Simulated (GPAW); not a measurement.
Atomisation calculation, with input and output: SiH2SO

SiH2SO, SMILES O[Si]S, computed with PBE/plane waves, RKS, scalar-relativistic datasets (GPAW 26.7.0).

The geometry comes from this level: PBE0-D4/def2-TZVP.

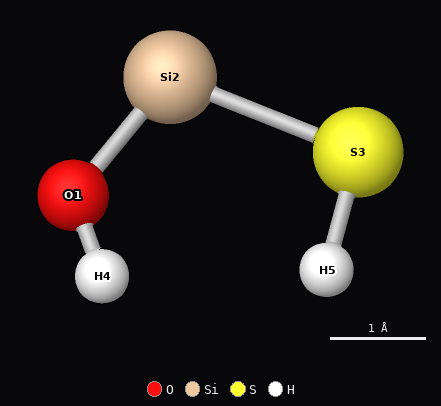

*The structure as given in the input (ball-and-stick view, seen at a tilt; atoms are numbered from 1 in the order of the input).*

Input file (mol.py):
```python
from ase import Atoms
from gpaw import GPAW, PW

mol = Atoms(['O', 'Si', 'S', 'H', 'H'],
    positions=[[ -1.194700,  -0.658900,  -0.325800],
               [ -0.956800,   0.951300,  -0.079500],
               [  1.167700,   1.118600,   0.360300],
               [ -0.489400,  -1.308100,  -0.267200],
               [  1.523000,  -0.176500,   0.270700]])
mol.center(vacuum=4.5)

calc = GPAW(mode=PW(400), xc='PBE', maxiter=100, symmetry='off', txt='-')
mol.calc = calc

e = mol.get_potential_energy()
e_mol = {'PBE': e}

e_atom = {}
for symbol in sorted(set(mol.symbols)):
    atom = Atoms(symbol, cell=mol.cell, pbc=mol.pbc)
    atom.center()
    atom.calc = GPAW(mode={'name': 'pw', 'ecut': 400},
                     xc='PBE',
                     maxiter=150,
                     symmetry='off',
                     hund=True,
                     txt=f'{symbol}_atom.txt')
    e = atom.get_potential_energy()
    e_atom[symbol] = {'PBE': e}

atomisation = {xc: sum(e_atom[x][xc] for x in mol.symbols) - e_mol[xc] for xc in e_mol}
for xc, de in atomisation.items():
    print(f'{xc:32} {de:9.3f} eV')
```

Hardware: 1 thread of Intel Xeon @ 2.70GHz, 189 GiB of memory available, shared host.

Launch command:
```bash
OMP_NUM_THREADS=1 python mol.py
```

Log:
```
__  _  _
 | _ |_)|_||  |
 |__||  | ||/\| - 26.7.0

units:  Angstrom and eV
cores:  1
OpenMP: False

Versions:
  Python: 3.12.14
  ASE:    3.29.0
  Numpy:  2.5.5
  Scipy:  1.18.1
  Libxc:  7.0.0

Input parameters:
  mode=PW(ecut=400.0),
  maxiter=100,
  symmetry=Symmetry(point_group=False, time_reversal=False),
  xc=XC(name='PBE')

Diagonalizing LCAO Hamiltonian
Converting LCAO to pw mode
        .----------------------------.
       /|                            |
      / |                            |
     /  |                            |
    /   |                            |
   /    |                            |
  /     |                            |
 *      |                            |
 |      |             S              |
 |      |        Si   H              |
 |      |      O                     |
 |      |        H                   |
 |      .----------------------------.
 |     /                            /
 |    /                            /
 |   /                            /
 |  /                            /
 | /                            /
 |/                            /
 *----------------------------*

Atoms  # Å, Bohr magnetons
|   | symbol |        x |        y |        z |    initial magnetic moments |
|---|--------|----------|----------|----------|-----------------------------|
| 0 |      O | 4.500000 | 5.149200 | 4.500000 | ( 0.0000,  0.0000,  0.0000) |
| 1 |     Si | 4.737900 | 6.759400 | 4.746300 | ( 0.0000,  0.0000,  0.0000) |
| 2 |      S | 6.862400 | 6.926700 | 5.186100 | ( 0.0000,  0.0000,  0.0000) |
| 3 |      H | 5.205300 | 4.500000 | 4.558600 | ( 0.0000,  0.0000,  0.0000) |
| 4 |      H | 7.217700 | 5.631600 | 5.096500 | ( 0.0000,  0.0000,  0.0000) |

Unit cell  # Å
| periodic |         x |         y |        z |   lengths |    angles |
|----------|-----------|-----------|----------|-----------|-----------|
|       no | 11.717700 |  0.000000 | 0.000000 | 11.717700 | 90.000000 |
|       no |  0.000000 | 11.426700 | 0.000000 | 11.426700 | 90.000000 |
|       no |  0.000000 |  0.000000 | 9.686100 |  9.686100 | 90.000000 |

Number of symmetries: 1
Symmetry operations  # r_c * U_cc + t_c -> r_c
|   | kind |            matrix            |
|---|------|------------------------------|
| 0 |  E   |  1, 0, 0,  0, 1, 0,  0, 0, 1 |

BZ-sampling:
  Number of BZ points: 1
  Number of IBZ points: 1

  Monkhorst-Pack size: [1, 1, 1]
  Monkhorst-Pack shift: [0, 0, 0]

K-points  # in reciprocal-cell coordinates
|   |                                coordinates |     weight |
|---|--------------------------------------------|------------|
| 0 | (  0.00000000,   0.00000000,   0.00000000) | 1.00000000 |

Plane wave coefficients: 11795
Cutoff: 400.0 eV

Spin-components: 1 (collinear spins)
Bands:           14
Projectors:      21
Spin-degeneracy: 2
Datatype:        float64

  Storage: CPU
  Wave functions: 2_642_080 bytes (2_642_080 per core)
  Projectors: 6_039_040 bytes (6_039_040 per core)

Parallelization:
  kpt:    1
  domain: 1
  band:   1

Density:
  Valence electrons: 18.0
  Components: 1
  Grid points: [56 54 45]
  Charge: 0.0  # |e|

Potential:
  Grid points: [56 54 45]

species:
  O:
    name:    Oxygen
    Z:       8.0
    valence: 6
    core:    2
    charge:  0.0  # [|e|]
    file:    O.PBE.gz
    compensation charges:
      type: gauss
      rc: 0.21  # [Å]
      lmax: 2
    cutoffs:
      filter: 1.17  # [Å]
      core: 0.83  # [Å]
    projectors
    | kind |    occ | energy [eV] | rcut [Å] |
    |------|--------|-------------|----------|
    |   2s |  2.000 |     -23.961 |    0.688 |
    |   2p |  4.000 |      -9.029 |    0.598 |
    |    s |        |       3.251 |    0.688 |
    |    p |        |      18.182 |    0.598 |
    |    d |        |       0.000 |    0.619 |

    Using partial waves for O as LCAO basis

  Si:
    name:    Silicon
    Z:       14.0
    valence: 4
    core:    10
    charge:  0.0  # [|e|]
    file:    Si.PBE.gz
    compensation charges:
      type: gauss
      rc: 0.33  # [Å]
      lmax: 2
    cutoffs:
      filter: 1.86  # [Å]
      core: 2.06  # [Å]
    projectors
    | kind |    occ | energy [eV] | rcut [Å] |
    |------|--------|-------------|----------|
    |   3s |  2.000 |     -10.812 |    1.058 |
    |   3p |  2.000 |      -4.081 |    1.058 |
    |    s |        |      16.399 |    1.058 |
    |    p |        |      23.130 |    1.058 |
    |    d |        |       0.000 |    1.058 |

    Using partial waves for Si as LCAO basis

  S:
    name:    Sulfur
    Z:       16.0
    valence: 6
    core:    10
    charge:  0.0  # [|e|]
    file:    S.PBE.gz
    compensation charges:
      type: gauss
      rc: 0.24  # [Å]
      lmax: 2
    cutoffs:
      filter: 1.77  # [Å]
      core: 1.66  # [Å]
    projectors
    | kind |    occ | energy [eV] | rcut [Å] |
    |------|--------|-------------|----------|
    |   3s |  2.000 |     -17.254 |    0.974 |
    |   3p |  4.000 |      -7.008 |    0.979 |
    |    s |        |       9.957 |    0.974 |
    |    p |        |      20.203 |    0.979 |
    |    d |        |       0.000 |    0.900 |

    Using partial waves for S as LCAO basis

  H:
    name:    Hydrogen
    Z:       1.0
    valence: 1
    core:    0
    charge:  0.0  # [|e|]
    file:    H.PBE.gz
    compensation charges:
      type: gauss
      rc: 0.15  # [Å]
      lmax: 2
    cutoffs:
      filter: 0.85  # [Å]
      core: 0.53  # [Å]
    projectors
    | kind |    occ | energy [eV] | rcut [Å] |
    |------|--------|-------------|----------|
    |   1s |  1.000 |      -6.494 |    0.476 |
    |    s |        |      20.717 |    0.476 |
    |    p |        |       0.000 |    0.476 |

    Using partial waves for H as LCAO basis

Reference energy: -20809.796773  # eV

eigensolver:
  PPCG
  Converge bands: occupied
  niter=2

density mixing:
  MSR1-Mixer
  Pratt-step length: 0.05
  Maximum mixing coefficient: 0.75
  Old densities: 10
  SVD Regularization: 0.005
  Good broyden scale: 1.0
  Trust region scale: 1.0
  Backstep threshold: 4.0
  History deletion threshold: 6.0
  Fourier metric: weight=20.0, sigma=0.015

occupation numbers:
  # Zero width

poisson solver:
  ecut: 3200.0  # eV

xc functional:
  name: PBE with 2 nearest neighbor stencil

Initialization done in: 2.165 s

convergence criteria:
- Maximum [total energy] change in last 3 cyles: 0.0005 eV / valence electron
- Maximum integral of absolute [dens]ity change: 0.0001 electrons / valence electron
- Maximum integral of absolute [eigenst]ate change: 4e-08 eV^2 / valence electron
maximum number of iterations: 100

SCF iterations
|iter     |     time |      energy | eigst |  dens |
|---------|----------|-------------|-------|-------|
|iter:   1| 00:00:03 |  -23.464694 | +0.18 |       |
|iter:   2| 00:00:04 |  -23.098502 | -1.50 | -0.77 |
|iter:   3| 00:00:04 |  -21.832488 | -1.04 | -0.82 |
|iter:   4| 00:00:05 |  -21.802848 | -2.15 | -1.31 |
|iter:   5| 00:00:06 |  -21.794148 | -2.65 | -1.67 |
|iter:   6| 00:00:07 |  -21.793343 | -3.75 | -2.25 |
|iter:   7| 00:00:08 |  -21.793424c| -4.88 | -2.69 |
|iter:   8| 00:00:09 |  -21.793432c| -5.81 | -3.17 |
|iter:   9| 00:00:10 |  -21.793433c| -6.86 | -3.79 |
|iter:  10| 00:00:11 |  -21.793433c| -7.82c| -4.45c|

Converged in 10 steps
SCF loop duration: 8.365 s (0.836 s/step)
Energy contributions relative to reference atoms: (reference = -20809.796773)

Energy contributions:
  Kinetic:          19.091439
  Coulomb:         -19.918515
  Zero:             -0.106560
  External:          0.000000
  Xc:              -20.859797
  Entropy:           0.000000
  Spinorbit:         0.000000
  ----------------------------
  Free energy:     -21.793433
  Extrapolated:    -21.793433

dipole moment: (0.163164, -0.339687, -0.010611)  # |e|*Ang

Fermi level: -3.944
Eigenvalues  # (at kpt = [0.000, 0.000, 0.000])
| band index |      eig [eV] | occ [0-2] |
|------------|---------------|-----------|
|          0 |       -25.574 |     2.000 |
|          1 |       -17.965 |     2.000 |
|          2 |       -13.879 |     2.000 |
|          3 |       -10.830 |     2.000 |
|          4 |        -9.661 |     2.000 |
|          5 |        -8.620 |     2.000 |
|          6 |        -7.676 |     2.000 |
|          7 |        -6.417 |     2.000 |
|          8 |        -5.701 |     2.000 |
|          9 |        -2.187 |     0.000 |
|         10 |        -0.893 |     0.000 |
|         11 |        -0.742 |     0.000 |
|         12 |         0.002 |     0.000 |
|         13 |         0.291 |     0.000 |

Gap: 3.515 eV
Transition (v -> c):
  (s=0, k=0, n=8, [0.00, 0.00, 0.00]) -> (s=0, k=0, n=9, [0.00, 0.00, 0.00])
No difference between direct/indirect transitions
vacuum-level: 0.426  # V
PBE                                 17.432 eV
```

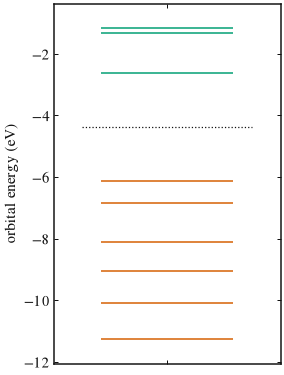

*Orbital energies near the frontier; the dotted line parts filled from empty levels, and levels within 0.02 eV of each other stand side by side.*

Highest filled −6.13 eV, lowest empty −2.61 eV, 3.52 eV apart.

Results in brief:

```tsv
quantity	value
outcome	converged
energy relative to the program's reference atoms	−21.7934 eV
atomisation energy	17.432 eV
HOMO	−6.13 eV
LUMO	−2.61 eV
dipole moment	1.81 D
wall time	56 s
peak memory	0.96 GiB
```
